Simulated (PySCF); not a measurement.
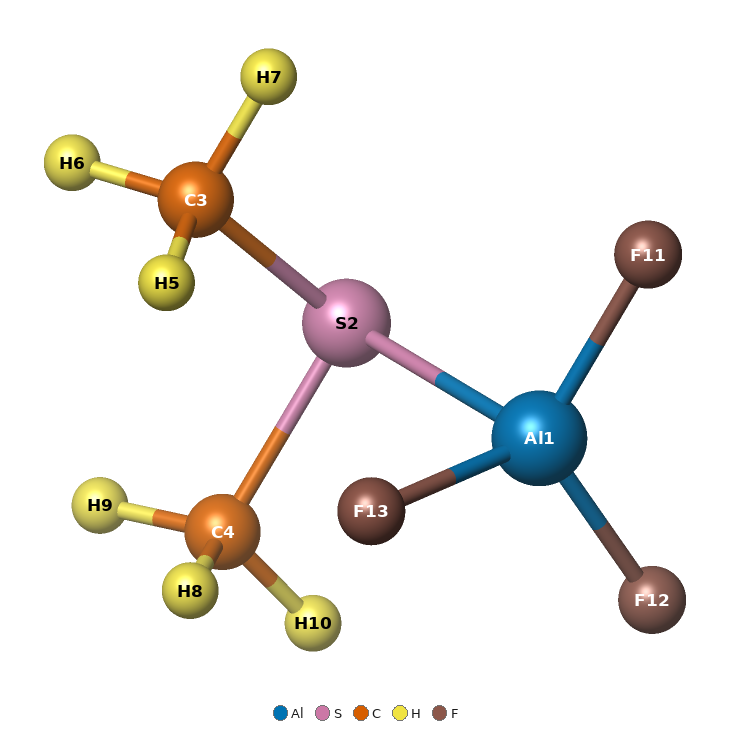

The geometry was computed by an optimisation with PBE0-D3(BJ)/def2-SVP. No frequency run is at hand to confirm it as a minimum. Level of theory: delta-SCF UKS SCAN, pcX-2 on the ionised atom (unc-x2c-TZVPall on a metal), pcseg-1 elsewhere, spin-free X2C (PySCF 2.14.0).

Give the core-electron binding energies (to vacuum; p and d levels without spin–orbit splitting) of Al1 1s, Al1 2p, S2 1s, S2 2p, C3 1s, F11 1s.

```csv
atom,level,binding energy (eV)
Al1,1s,1568.0
Al1,2p,81.3
S2,1s,2479.0
S2,2p,171.6
C3,1s,292.4
F11,1s,691.4
```

Time and hardware: the PySCF run behind this (13 atoms in its input) took 69 s of wall time on one thread of Intel Xeon at 2.7 GHz, with a peak memory of 0.66 GiB. The host was shared with other jobs, which can slow a run.
